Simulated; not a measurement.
## honeycomb AsSb monolayer: gap against applied field, fitted and tested on a withheld row

System: honeycomb AsSb monolayer, 1 Sb and 1 As in the cell. Cell as run: a = 3.823, b = 3.823, c = 19.520 Å, angles 90.0, 90.0, 120.0°, 2 atoms. From the study “Honeycomb AsSb monolayer in a perpendicular field”.

Method: plane-wave DFT, PBE-D3(BJ), built-in PAW; response to a field along the normal, atoms held. The program's warnings: xc potential rough in thin density. Semilocal functionals give gaps that are too small, and excitons are not included. The field series itself is without spin-orbit coupling.

The smaller of the gaps on the path and on the k-mesh, counted as 0 under 0.03 eV.

Results; the value marked ? is withheld:

```tsv
applied field (V/Å)	gap (eV)
-0.3	1.3957
-0.1	1.3971
0	1.3974
0.1	?
0.5	1.3950
```

Choose a law, fit it, and give the withheld gap (applied field = 0.1 V/Å).

**Law.** A field shifts band edges to first order where they sit on different layers and to second order through mixing, so the gap is fitted as a parabola in the field. In symbols, E_g = c0 + c1 F + c2 F², with gap in eV.

**Fit.** Least squares on 4 rows gives c0 = 1.3974, c1 = 0.0017432 and c2 = -0.013096.

```tsv
applied field (V/Å)	computed	fit	computed − fit
-0.3	1.3957	1.39570	0.00000
-0.1	1.3971	1.39709	0.00001
0	1.3974	1.39740	0.00000
0.5	1.3950	1.39500	0.00000
```

The linear term is 0.00174 eV per V/Å and the quadratic one -0.0131 eV per (V/Å)².

**Prediction.** At applied field = 0.1 V/Å the law predicts 1.39744 eV. The computed value is 1.3975 eV, within one unit of its last digit of the prediction. The row lies between fitted rows, so this is an interpolation.

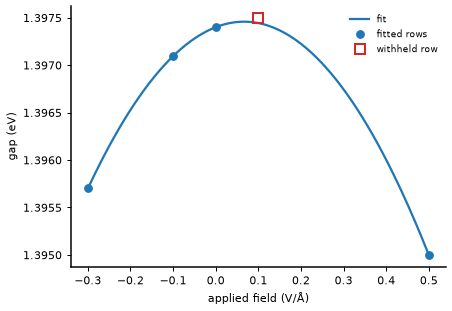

The rows, the fitted law and the withheld row.

Measured cost of this study's runs, whether or not they are used above (PBE-D3(BJ), SbAs, 2 atoms, k-mesh 12×12×1, cutoff 420 eV), all on 2 threads of Arm Neoverse V1, shared host:

| run | runs | wall time |
| --- | --- | --- |
| SCF, bands and DOS | 2 | 18 to 19 s each |
| SCF and bands | 3 | 9.8 to 10 s each |

[Logs are printed without paths, hosts, clocks, repeated set-up lines and the standing remarks that a program may print on its own settings, such as how far it seeks lower states.]

[Hosts, paths, dates, database ids (printed as entryN), source tags and the programs' standing remarks are cut or masked in the printed files.]

[Maps of the electrostatic potential energy from the program leave out the sawtooth potential of an applied field or a dipole correction, so their vacuum need not be flat; planar profiles and work functions include it.]
